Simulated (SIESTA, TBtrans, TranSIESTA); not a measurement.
# Transport through 3 Ge atoms in a Mo chain (relaxed at zero bias, lead layers held), part 3 of 5

Aim: the current through 3 Ge atoms in a Mo chain (relaxed at zero bias, lead layers held) as the bias grows, with the potential solved under bias. The current runs along the third cell vector; the first and last atoms are layers of the leads.

SIESTA 5.4.2, TranSIESTA 5.4.2 and TBtrans 5.4.2; PBE, numerical atomic orbitals (SZP), PseudoDojo norm-conserving files converted to PSML; Green functions with half-infinite leads (the session's first sound run).

So far, transmission at the Fermi level: step 5 (transmission at zero bias) 2.00. Also open channels of the lead: step 5 6.00.

### 6. Self-consistent junction under bias, case first run, bias 0.25 V

This step: PBE, numerical atomic orbitals (SZP), PseudoDojo norm-conserving files converted to PSML; open system by non-equilibrium Green functions (TranSIESTA 5.4.2).

The lower lead's level is set to +0.125 eV and the upper one's to -0.125 eV. The run starts from the density of the voltage before, since a large jump in bias often fails to converge.

The input, DEV.fdf:

```
SystemLabel DEV
NumberOfAtoms 15
NumberOfSpecies 2
%block ChemicalSpeciesLabel
  1 42 Mo
  2 32 Ge
%endblock ChemicalSpeciesLabel
LatticeConstant 1.0 Ang
%block LatticeVectors
  9.000000 0.000000 0.000000
  0.000000 9.000000 0.000000
  0.000000 0.000000 34.023000
%endblock LatticeVectors
AtomicCoordinatesFormat Ang
%block AtomicCoordinatesAndAtomicSpecies
  4.500000 4.500000 1.125000 1
  4.500000 4.500000 3.375000 1
  4.500000 4.500000 5.625000 1
  4.500000 4.500000 7.875000 1
  4.500000 4.500000 10.345305 1
  4.500000 4.500000 12.333654 1
  4.500000 4.500000 14.793521 2
  4.500000 4.500000 17.011525 2
  4.500000 4.500000 19.229517 2
  4.500000 4.500000 21.689342 1
  4.500000 4.500000 23.677713 1
  4.500000 4.500000 26.148000 1
  4.500000 4.500000 28.398000 1
  4.500000 4.500000 30.648000 1
  4.500000 4.500000 32.898000 1
%endblock AtomicCoordinatesAndAtomicSpecies
XC.Functional GGA
XC.Authors PBE
PAO.BasisSize SZP
PAO.EnergyShift 0.01 Ry
PAO.SplitNorm 0.15
Mesh.Cutoff 300 Ry
ElectronicTemperature 300 K
Spin non-polarized
MaxSCFIterations 120
SCF.MustConverge true
SCF.DM.Tolerance 0.002
SCF.H.Tolerance 0.03 eV
TS.SCF.DM.Tolerance 0.0001
TS.SCF.H.Tolerance 3.675e-04 Ry
SCF.Mixer.Method Pulay
SCF.Mixer.Weight 0.1
SCF.Mixer.History 4
WriteMullikenPop 1
%block kgrid.MonkhorstPack
  1 0 0 0.0
  0 1 0 0.0
  0 0 5 0.0
%endblock kgrid.MonkhorstPack
%block TS.Elecs
  Left
  Right
%endblock TS.Elecs
%block TS.Elec.Left
  HS ELEC.TSHS
  DM-init bulk
  chemical-potential Left
  semi-inf-direction -A3
  electrode-position 1
  bulk true
  Eta 0.0001 eV
  Out-of-core true
  tbt.Out-of-core false
%endblock TS.Elec.Left
%block TS.Elec.Right
  HS ELEC.TSHS
  DM-init bulk
  chemical-potential Right
  semi-inf-direction +A3
  electrode-position end -1
  bulk true
  Eta 0.0001 eV
  Out-of-core true
  tbt.Out-of-core false
%endblock TS.Elec.Right
%block TS.ChemPots
  Left
  Right
%endblock TS.ChemPots
%block TS.ChemPot.Left
  mu V/2
  contour.eq
    begin
      C-Left
      T-Left
    end
%endblock TS.ChemPot.Left
%block TS.Contour.C-Left
  part circle
  from -80.0 eV + V/2 to -10 kT + V/2
  points 40
  method g-legendre
%endblock TS.Contour.C-Left
%block TS.Contour.T-Left
  part tail
  from prev to inf
  points 10
  method g-fermi
%endblock TS.Contour.T-Left
%block TS.ChemPot.Right
  mu -V/2
  contour.eq
    begin
      C-Right
      T-Right
    end
%endblock TS.ChemPot.Right
%block TS.Contour.C-Right
  part circle
  from -80.0 eV - V/2 to -10 kT - V/2
  points 40
  method g-legendre
%endblock TS.Contour.C-Right
%block TS.Contour.T-Right
  part tail
  from prev to inf
  points 10
  method g-fermi
%endblock TS.Contour.T-Right
TS.Elecs.Neglect.Principal true
TS.Contours.Eq.Pole 2.5 eV
%block TS.Contours.nEq
  neq
%endblock TS.Contours.nEq
%block TS.Contour.nEq.neq
  part line
  from -|V|/2 - 5 kT to |V|/2 + 5 kT
  delta 0.02 eV
  method mid-rule
%endblock TS.Contour.nEq.neq
SaveElectrostaticPotential true
DM.UseSaveDM true
SolutionMethod transiesta
TS.Voltage 0.25 eV
TS.SCF.dQ.Converge false
TS.Contours.nEq.Eta 0.005 eV
```

The run is started by

```console
OMP_NUM_THREADS=1 mpirun -n 4 siesta DEV.fdf > main.scf0.25.out
```

The program printed:

```text
[set-up: chosen lines alone; mixer, timer, moment and ruler lines and repeats of a warning are left out throughout]
                           *  WELCOME TO SIESTA  *
reinit: Reading from file DEV.fdf
reinit: System Label: DEV
Semicore shell(s) with  8 electrons included in the valence for Mo
Semicore shell(s) with 10 electrons included in the valence for Ge
# WARNING: This information might be incomplete!
siesta: System type = chain
initatomlists: Number of atoms, orbitals, and projectors:     15   198   270
redata: Spin configuration                          = none
redata: Mesh Cutoff                                 =   300.0000 Ry
redata: Max. number of SCF Iter                     =      120
Total number of electrons:   210.000000
siesta: k-grid: Number of k-points = 3
ts: Voltage                                         =    0.2500 Volts
ts: Electronic temperature                          =  300.000000 K
ts: Solution method                                 =    BTD
ts:           >> Electrodes <<
ts: >> Left
ts:   Semi-infinite direction for electrode         = negative wrt. E3
ts:   Chemical shift                                =    0.125000 eV
ts:   Electronic temperature                        =  300.000000 K
ts:   Bulk H, S in electrode region                 =    T
ts: >> Right
ts:   Semi-infinite direction for electrode         = positive wrt. E3
ts:   Chemical shift                                =   -0.125000 eV
ts:   Electronic temperature                        =  300.000000 K
ts:   Bulk H, S in electrode region                 =    T
ts:            >> Residual contour <<
ts:    Number of poles                              =   16
ts:    Number of poles                              =   16
ts:          >> Equilibrium contour <<
ts:         >> non-Equilibrium contour <<
 Left principal cell is perfect!
 Right principal cell is perfect!
Attempting to read DM, EDM from TSDE file... Succeeded...
                     *  WELCOME TO TRANSIESTA  *
InitMesh: MESH = 96 x 96 x 360 = 3317760
InitMesh: Mesh cutoff (required, used) =   300.000   309.430 Ry
[...]
transiesta: Charge distribution, target =    210.00000
Total charge                  [Q]  :    209.71888
Device                        [D]  :    100.68471
Left                          [E1] :    55.16263
Left                 / device [C1] :    -1.06429
Right                         [E2] :    55.16263
Right                / device [C2] :    -1.06417
Other                         [O]  :      0.83737
Excess charge                [dQ]  : -2.81119E-01
ts-q:         D        E1        C1        E2        C2         dQ
ts-q:   100.780    55.163    -0.661    55.163    -1.613 -0.331E+00
[...]
iscf     Eharris(eV)        E_KS(eV)     FreeEng(eV)     dDmax    Ef(eV) dHmax(eV)
ts-scf:    1   -36873.331328   -36878.228971   -36878.228971  0.214412 -4.017574  4.913309
ts-q:   103.046    55.163    -7.818    55.163     0.460 -0.315E+01
ts-scf:    2   -36324.320909   -36688.238452   -36688.238452  2.815451 -4.017574 55.204929
ts-q:   100.561    55.163    -0.328    55.163    -0.282  0.111E+01
ts-scf:    3   -36961.792601   -36900.496155   -36900.496155  2.940774 -4.017574  8.564126
ts-q:   100.509    55.163    -0.747    55.163    -0.943 -0.185E-01
ts-scf:    4   -36871.988404   -36887.288682   -36887.288682  0.251844 -4.017574  2.167912
ts-q:   100.631    55.163    -0.856    55.163    -1.012 -0.751E-01
ts-scf:    5   -36883.226049   -36885.293445   -36885.293445  0.041251 -4.017574  1.395207
ts-q:   100.657    55.163    -1.014    55.163    -1.062 -0.256E+00
ts-scf:    6   -36879.211500   -36882.308202   -36882.308202  0.058903 -4.017574  0.234084
ts-q:   100.689    55.163    -1.031    55.163    -1.108 -0.288E+00
ts-scf:    7   -36880.532901   -36881.432161   -36881.432161  0.017507 -4.017574  0.204983
ts-q:   100.688    55.163    -1.039    55.163    -1.088 -0.277E+00
ts-scf:    8   -36881.730809   -36881.581027   -36881.581027  0.007873 -4.017574  0.033650
ts-q:   100.685    55.163    -1.036    55.163    -1.087 -0.276E+00
ts-scf:    9   -36881.601884   -36881.591441   -36881.591441  0.001261 -4.017574  0.039165
ts-q:   100.685    55.163    -1.048    55.163    -1.088 -0.288E+00
ts-scf:   10   -36881.211230   -36881.403069   -36881.403069  0.004343 -4.017574  0.092098
ts-q:   100.689    55.163    -1.041    55.163    -1.089 -0.279E+00
ts-scf:   11   -36881.582835   -36881.492038   -36881.492038  0.002585 -4.017574  0.017902
ts-q:   100.686    55.163    -1.040    55.163    -1.084 -0.275E+00
[... further lines left out ...]
ts-q:   100.687    55.163    -1.040    55.163    -1.086 -0.277E+00
ts-scf:   15   -36881.495783   -36881.502226   -36881.502226  0.000464 -4.017574  0.014998
ts-q:   100.685    55.163    -1.040    55.163    -1.086 -0.279E+00
ts-scf:   16   -36881.516682   -36881.509616   -36881.509616  0.000230 -4.017574  0.022675
ts-q:   100.689    55.163    -1.046    55.163    -1.095 -0.289E+00
ts-scf:   17   -36881.086518   -36881.299927   -36881.299927  0.003400 -4.017574  0.072371
ts-q:   100.686    55.163    -1.042    55.163    -1.086 -0.279E+00
ts-scf:   18   -36881.643288   -36881.470123   -36881.470123  0.003698 -4.017574  0.020806
ts-q:   100.685    55.163    -1.040    55.163    -1.086 -0.278E+00
ts-scf:   19   -36881.521401   -36881.495709   -36881.495709  0.000857 -4.017574  0.013181
ts-q:   100.685    55.163    -1.041    55.163    -1.086 -0.279E+00
ts-scf:   20   -36881.468014   -36881.481948   -36881.481948  0.000248 -4.017574  0.012991
ts-q:   100.686    55.163    -1.040    55.163    -1.086 -0.279E+00
ts-scf:   21   -36881.470559   -36881.476253   -36881.476253  0.000213 -4.017574  0.011470
ts-q:   100.684    55.163    -1.041    55.163    -1.087 -0.281E+00
ts-scf:   22   -36881.396774   -36881.436899   -36881.436899  0.000406 -4.017574  0.014051
ts-q:   100.684    55.163    -1.041    55.163    -1.086 -0.280E+00
ts-scf:   23   -36881.474444   -36881.455466   -36881.455466  0.000501 -4.017574  0.004328
ts-q:   100.684    55.163    -1.042    55.163    -1.086 -0.281E+00
ts-scf:   24   -36881.404727   -36881.430275   -36881.430275  0.000240 -4.017574  0.004713
ts-q:   100.684    55.163    -1.041    55.163    -1.086 -0.280E+00
ts-scf:   25   -36881.457190   -36881.443648   -36881.443648  0.000163 -4.017574  0.001893
ts-q:   100.684    55.163    -1.041    55.163    -1.086 -0.281E+00
ts-scf:   26   -36881.442495   -36881.443100   -36881.443100  0.000099 -4.017574  0.002745
SCF Convergence by DM+H criterion
max |DM_out - DM_in|         :     0.0000994361
max |H_out - H_in|      (eV) :     0.0027453369
     Q(TS) - Q(dev)          :    -0.2806111669
SCF cycle converged after 26 iterations
[...]
siesta: E_KS(eV) =           -30129.8643
[...]
Max   25.440271    constrained
[...]
Max   25.440271    constrained
[...]
transiesta: Charge distribution, target =    210.00000
Total charge                  [Q]  :    209.71939
Device                        [D]  :    100.68375
Left                          [E1] :    55.16263
Left                 / device [C1] :    -1.04124
Right                         [E2] :    55.16263
Right                / device [C2] :    -1.08575
Other                         [O]  :      0.83737
Excess charge                [dQ]  : -2.80611E-01
[...]
siesta: Final energy (eV):
siesta:  Band Struct. =   -5771.474957
siesta:       Kinetic =   12949.170028
siesta:       Hartree =   23492.837821
siesta:         Edftu =       0.000000
siesta:       Eso     =       0.000000
siesta:    Ext. field =       0.000000
siesta:         Exch. =   -4796.810578
siesta:         Corr. =    -332.247599
siesta:     Bulk bias =       0.000000
siesta:   Exch.-corr. =   -5129.058177
siesta:  Ion-electron =  -61054.421686
siesta:       Ion-ion =    -388.392296
siesta:       Ekinion =       0.000000
siesta: D3 dispersion =       0.000000
siesta:         Total =  -30129.864310
ts:         E-dN  =      -0.161214
ts:     Band Stru =   -2567.994094
ts:       Kinetic =    8037.362925
ts:      Ion-elec =  -62894.193373
ts:         Total =  -36881.443100
siesta:         Fermi =      -4.017574
siesta: Atomic forces (eV/Ang):
siesta:      1    0.000000    0.000000   -0.088239
siesta:      2    0.000000   -0.000000   -0.017121
siesta:      3    0.000000    0.000000   -4.664920
siesta:      4   -0.000000   -0.000000  -23.118580
siesta:      5   -0.000000   -0.000000   24.381685
siesta:      6    0.000000    0.000000    3.258231
siesta:      7    0.000000    0.000000   -1.842751
siesta:      8    0.000000   -0.000000    0.090473
siesta:      9   -0.000000    0.000000    1.776315
siesta:     10   -0.000000    0.000000   -3.245378
siesta:     11    0.000000   -0.000000  -25.440271
siesta:     12    0.000000   -0.000000   24.286052
siesta:     13   -0.000000   -0.000000    4.611766
siesta:     14    0.000000    0.000000    0.025785
siesta:     15   -0.000000    0.000000   -0.131872
siesta: ----------------------------------------
siesta:    Tot    0.000000    0.000000   -0.118823
[...]
WARNING: BASIS_ENTHALPY and BASIS_HARRIS_ENTHALPY files are deprecated. They will be removed in future releases.
[...]
Mulliken Atomic Populations:
Atom #   charge [q] valence [e]  Species
     1    -0.000000   14.000000  Mo
     2     0.000145   13.999855  Mo
     3     0.105843   13.894157  Mo
     4     0.833318   13.166682  Mo
     5    -0.969399   14.969399  Mo
     6     0.253072   13.746928  Mo
     7    -0.065826   14.065826  Ge
     8    -0.038991   14.038991  Ge
     9    -0.069649   14.069649  Ge
    10     0.262326   13.737674  Mo
    11    -0.991790   14.991790  Mo
    12     0.853604   13.146396  Mo
    13     0.107809   13.892191  Mo
    14     0.000148   13.999852  Mo
    15     0.000000   14.000000  Mo
--------------------
 Total     0.280611
[...]
dhscf: Vacuum level (max, mean) =    0.612439   -0.083788 eV
[...]
Job completed
Job completed
```

It took 27 s on 4 MPI ranks of Arm Neoverse V1, shared host; peak memory 1.2 GiB.

The potential energy less that at 0 V, bias 0.25 V oscillates, so the rows of the table below give means over windows of 2.5 Å about each position, cut where the curve ends. Its maxima inside the range that stand out by 2 % of the span (Å: eV): 9.1: 0.149, 12.3: 0.108, 18.5: 0.0224, 23.0: -0.0542, 28.9: -0.115. Its minima: 5.2: 0.115, 10.9: 0.0647, 15.5: -0.0112, 21.6: -0.105, 25.0: -0.158.

Electrostatic, mean over the points within 1.5 Å of the atoms' projections. Table of potential energy less that at 0 V, bias 0.25 V by z; means over each step:

| z (Å) | potential energy less that at 0 V, bias 0.25 V (eV) |
| --- | --- |
| 0.0 | 0.123 |
| 2.5 | 0.119 |
| 5.0 | 0.115 |
| 7.5 | 0.123 |
| 10.0 | 0.105 |
| 12.5 | 0.0618 |
| 15.0 | -0.00234 |
| 17.5 | 0.00794 |
| 20.0 | -0.0141 |
| 22.5 | -0.0746 |
| 25.0 | -0.133 |
| 27.5 | -0.120 |
| 30.0 | -0.116 |
| 32.5 | -0.122 |

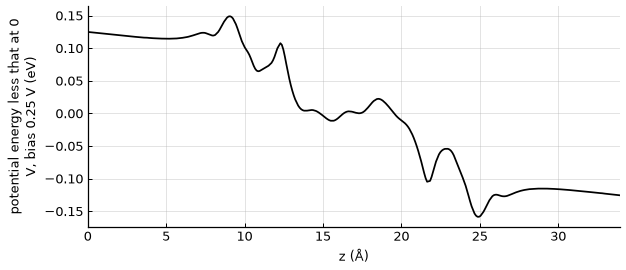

Potential energy less that at 0 V, bias 0.25 V against z.

The open region is not held to a fixed charge; it ends 0.28 electron under neutrality, which is much: levels can be shifted.

### 7. Transmission and current under bias, case first run, bias 0.25 V

This step: PBE, numerical atomic orbitals (SZP), PseudoDojo norm-conserving files converted to PSML; open system by non-equilibrium Green functions (TBtrans 5.4.2).

The transmission is formed anew from the Hamiltonian under bias, and the current is its integral weighted by the difference of the leads' Fermi functions.

The input, TBT.fdf:

```
TS.Voltage 0.25 eV
%block TBT.k
  1 0 0 0.0
  0 1 0 0.0
  0 0 1 0.0
%endblock TBT.k
%block TBT.Contour.line
  from -2.0125 eV to 2.0125 eV
  delta 0.025 eV
  method mid-rule
%endblock TBT.Contour.line
TBT.T.Bulk true
TBT.DOS.Gf true
TBT.T.Eig 3
TBT.Elecs.Eta 0.0001 eV
TBT.DOS.A true
TBT.Current.Orb true
%include DEV.fdf
```

The run is started by

```console
OMP_NUM_THREADS=1 mpirun -n 4 tbtrans TBT.fdf > main.tbt0.25.out
```

The program printed:

```text
[set-up: chosen lines alone; mixer, timer, moment and ruler lines and repeats of a warning are left out throughout]
                           *  WELCOME TO TBtrans  *
reinit: Reading from file TBT.fdf
reinit: System Label: DEV
tbt: Number of transport k-points = 1
tbt: Electronic temperature (reference)             =  300.0000 K
tbt: Voltage                                        =    0.2500 Volts
tbt:           >> Electrodes <<
tbt: >> Left
tbt:   Chemical shift                               =    0.125000 eV
tbt:   Electronic temperature                       =  300.000000 K
tbt:   Electrode self-energy imaginary Eta          =  0.1000E-03 eV
tbt: >> Right
tbt:   Chemical shift                               =   -0.125000 eV
tbt:   Electronic temperature                       =  300.000000 K
tbt:   Electrode self-energy imaginary Eta          =  0.1000E-03 eV
ts:              >> TBtrans contour <<
 Left principal cell is perfect!
 Right principal cell is perfect!
Region (7): [A]-device
  [ 5 -- 11 ]
  [ 1 -- 4 ]
  [ 5 -- 7 ]
  [ 12 -- 15 ]
  [ 9 -- 11 ]
Region (3): [TRI] device region
tbt: [memory] sum of electrode and sparse: 764.102 kB
tbt: Estimated file size of DEV.TBT.nc: 4.066 MB
[...]
Currents (ensure entire Fermi function window):
Left -> Right, V [V] / I [A]: 0.250000     V / 0.186314E-04 A
Left -> Right, V [V] / P [W]: 0.250000     V / -.217055E-05 W
```

It took 1.4 s on 4 MPI ranks; peak memory 0.21 GiB.

This step gave:

| Item | Value |
| --- | --- |
| transmission at the Fermi level | 1.993 |
| current | 3.73e-5 A, both spins |

One spin; bias 0.25 V. Table of transmission by energy, zero at the mean Fermi level:

```csv
energy (eV),transmission
-2.000,0.0173
-1.800,0.0564
-1.600,0.118
-1.400,0.298
-1.200,2.06
-1.000,0.758
-0.800,0.505
-0.600,0.543
-0.400,0.771
-0.200,1.29
0.000,1.99
0.100,2.13
0.200,2.03
0.400,1.65
0.600,1.63
0.800,1.60
1.000,1.17
1.200,0.987
1.400,1.11
1.600,1.36
1.800,2.67
2.000,0.860
```

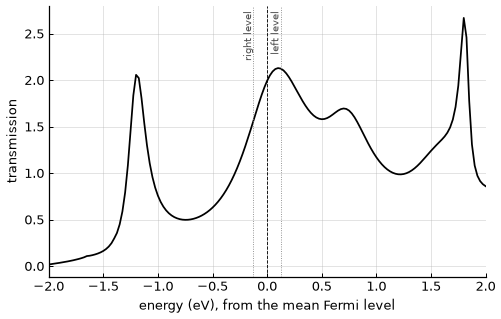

Transmission, plotted against energy.

The current is 37.3 μA for both spins, so I/V is 1.92 G0. TBtrans prints one spin, half of that. By hand: Landauer's sum over the window from -0.125 to 0.125 eV: T at five even points is 1.57, 1.80, 1.99, 2.11, 2.12, Simpson's rule gives a mean of 1.94, and I ≈ 77.48 µS × 1.94 × 0.25 V = 37.6 μA, with sharp Fermi edges.

### 8. The open system under bias, case first run, bias 0.5 V

This step: PBE, numerical atomic orbitals (SZP), PseudoDojo norm-conserving files converted to PSML; open system by non-equilibrium Green functions (TranSIESTA 5.4.2).

The bias moves on to 0.5 V from the last converged density.

Edit DEV.fdf of step 6 so:

```diff
@@ -138,3 +138,3 @@
 SolutionMethod transiesta
-TS.Voltage 0.25 eV
+TS.Voltage 0.5 eV
 TS.SCF.dQ.Converge false
```

The run is started by

```console
OMP_NUM_THREADS=1 mpirun -n 4 siesta DEV.fdf > main.scf0.5.out
```

The program printed:

```text
[...]
initatomlists: Number of atoms, orbitals, and projectors:     15   198   270
siesta: k-grid: Number of k-points = 3
ts: Voltage                                         =    0.5000 Volts
Attempting to read DM, EDM from TSDE file... Succeeded...
InitMesh: MESH = 96 x 96 x 360 = 3317760
[...]
iscf     Eharris(eV)        E_KS(eV)     FreeEng(eV)     dDmax    Ef(eV) dHmax(eV)
[...]
ts-scf:   34   -36881.298384   -36881.370901   -36881.370901  0.000890 -4.017574  0.023424
ts-q:   100.685    55.163    -1.020    55.163    -1.105 -0.278E+00
[...]
ts-q:   100.684    55.163    -1.020    55.163    -1.105 -0.278E+00
ts-scf:   37   -36881.432818   -36881.434440   -36881.434440  0.000088 -4.017574  0.003336
[...]
SCF Convergence by DM+H criterion
max |DM_out - DM_in|         :     0.0000875264
max |H_out - H_in|      (eV) :     0.0033361586
     Q(TS) - Q(dev)          :    -0.2784414105
SCF cycle converged after 37 iterations
Total charge                  [Q]  :    209.72156
Excess charge                [dQ]  : -2.78441E-01
siesta:         Total =  -30129.855650
siesta:         Fermi =      -4.017574
dhscf: Vacuum level (max, mean) =    0.630518   -0.073852 eV
Job completed
```

It took 37 s on 4 MPI ranks; peak memory 1.2 GiB.

The potential energy less that at 0 V, bias 0.5 V oscillates, so the rows of the table below give means over windows of 2.5 Å about each position, cut where the curve ends. Its maxima inside the range that stand out by 2 % of the span (Å: eV): 9.0: 0.294, 12.3: 0.226, 18.6: 0.0622, 22.8: -0.0954, 28.9: -0.231. Its minima: 5.1: 0.232, 10.9: 0.148, 15.7: -0.00686, 21.6: -0.202, 24.9: -0.323.

Electrostatic, mean over the points within 1.5 Å of the atoms' projections. The potential energy less that at 0 V, bias 0.5 V by z; means over each step:

| z (Å) | potential energy less that at 0 V, bias 0.5 V (eV) |
| --- | --- |
| 0.0 | 0.247 |
| 2.5 | 0.238 |
| 5.0 | 0.233 |
| 7.5 | 0.248 |
| 10.0 | 0.217 |
| 12.5 | 0.133 |
| 15.0 | 0.00568 |
| 17.5 | 0.0276 |
| 20.0 | -0.0201 |
| 22.5 | -0.142 |
| 25.0 | -0.271 |
| 27.5 | -0.241 |
| 30.0 | -0.233 |
| 32.5 | -0.244 |

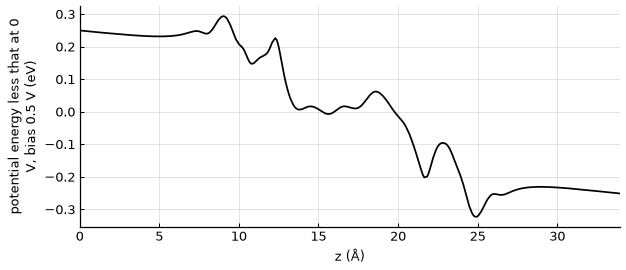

Potential energy less that at 0 V, bias 0.5 V, plotted against z.

The open region is not held to a fixed charge; it ends 0.28 electron under neutrality, which is much: levels can be shifted.

[end of part 3 of 5]

[Logs are printed without paths, hosts, clocks, repeated set-up lines and the standing remarks that a program may print on its own settings, such as how far it seeks lower states.]

[Hosts, paths, dates, database ids (printed as entryN), source tags and the programs' standing remarks are cut or masked in the printed files.]

[The hand estimate by Mott's formula is printed only where it lies within 25 % of the full integral.]
